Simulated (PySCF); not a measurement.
# C6H5FN2OSi (SMILES N#Cc1c(F)cc[n+]([O-])c1[SiH3]): what the fields show

Input file:

```
{"job": {"xc": "PBE0", "basis": "6-31G*", "kind": "nmr", "pop": true}, "charge": 0, "multiplicity": 1}
N     -1.701399     3.055208     0.012015
C     -0.971251     2.174042     0.007250
C     -0.039464     1.106930     0.001157
C      1.338041     1.360287    -0.005176
F      1.798776     2.616900    -0.005321
C      2.231794     0.302692    -0.011228
C      1.743749    -0.985229    -0.010999
N      0.417977    -1.213594    -0.004749
O     -0.069781    -2.381527    -0.004396
C     -0.477699    -0.206829     0.001172
Si    -2.197063    -1.025890     0.008735
H      3.292839     0.490593    -0.016030
H      2.379545    -1.856848    -0.015386
H     -3.127788     0.108744     0.015401
H     -2.319327    -1.766128    -1.236363
H     -2.306548    -1.770407     1.252508
```

Command:

```sh
OMP_NUM_THREADS=1 python ens_run.py task.json out
```

Geometry: GFN2-xTB.

Level of theory: PBE0/6-31G*, SCF density, gas phase, non-relativistic (PySCF).

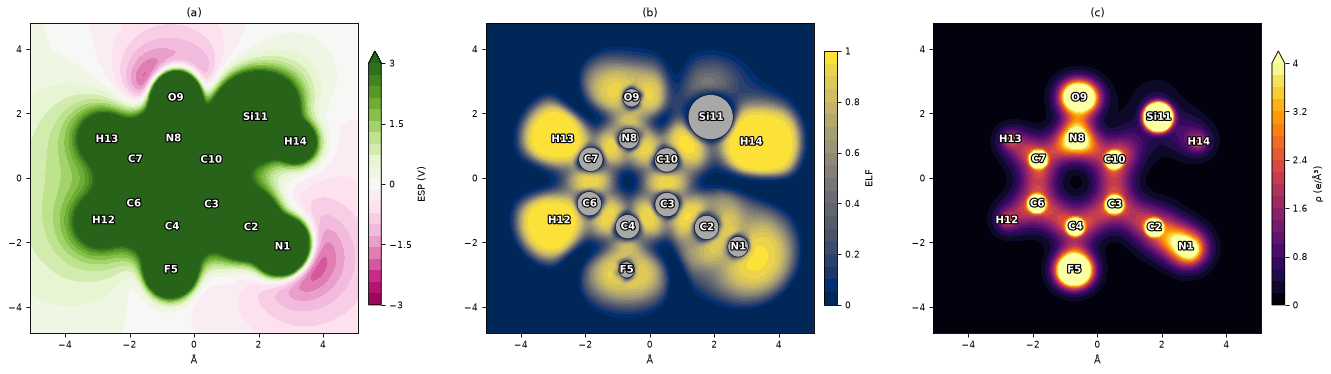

Figure 1. (a) molecular electrostatic potential; (b) electron localisation function; (c) total electron density on the plane of atoms C7, N8 and C10. Grey discs cover the atomic cores in the ELF map.

### What do the fields say about this system?

- Atoms in the plane: N, C, F, O, Si and H.
- C–N (1.14 Å): the density is about 3.6 e/Å³ at the midpoint; the ELF peaks at about 0.85 between the atoms; a multiple bond.
- N–O (1.27 Å): ρ at the midpoint is about 3 e/Å³; the ELF peaks at about 0.85 between the atoms, as expected for a covalent bond.
- C–F (1.34 Å): the density is about 2.3 e/Å³ at the midpoint; the ELF peaks at about 0.85 between the atoms: a polar covalent bond.
- C–C (1.38 Å): ρ at the midpoint is about 2.2 e/Å³; the ELF peaks at about 0.95 between the atoms, as expected for localised, covalent bonding.
- C–Si (1.90 Å): the density is about 0.9 e/Å³ at the midpoint; the ELF peaks at about 1 between the atoms: localised, covalent bonding.
- The ELF also peaks beside F5, N1 and O9, away from the bonds: lone-pair regions.
- In this plane, outside the dense part of the molecule, the potential is most negative (−2.0 V) near N1.

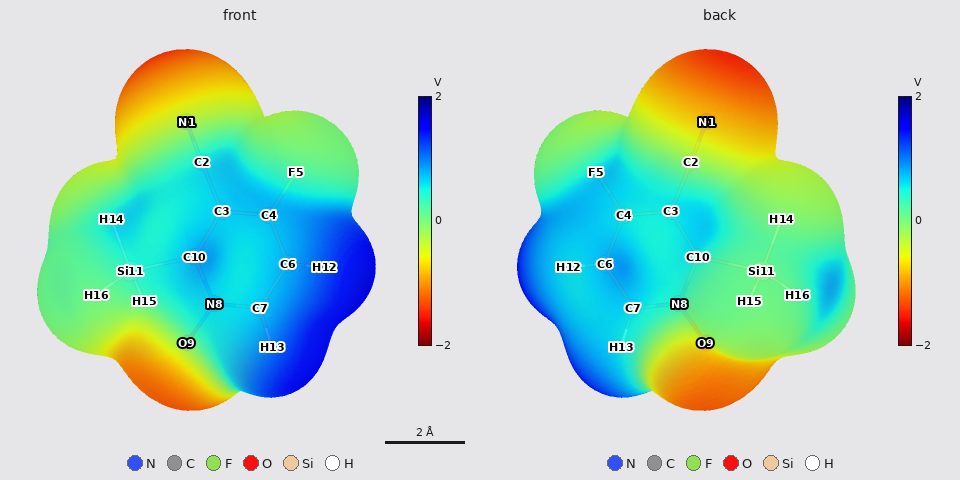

Figure 2. The molecular electrostatic potential painted on the density surface at 0.001 e/bohr³, seen from the front and from behind; the colour scale runs from red (negative) to blue (positive).

### Where is the surface potential most negative and most positive?

The most negative region (about −1.5 V) lies over N1, the most positive (about +1.6 V) over C6, C7, H12 and H13. N1 is a likely acceptor of a hydrogen bond.

The PBE0/6-31G* NMR shielding run behind this (16 atoms in its input) needed 57 s (wall time) on one thread of Intel Xeon at 2.7 GHz, with a peak memory of 0.89 GiB. The host was shared, so the time is rough.
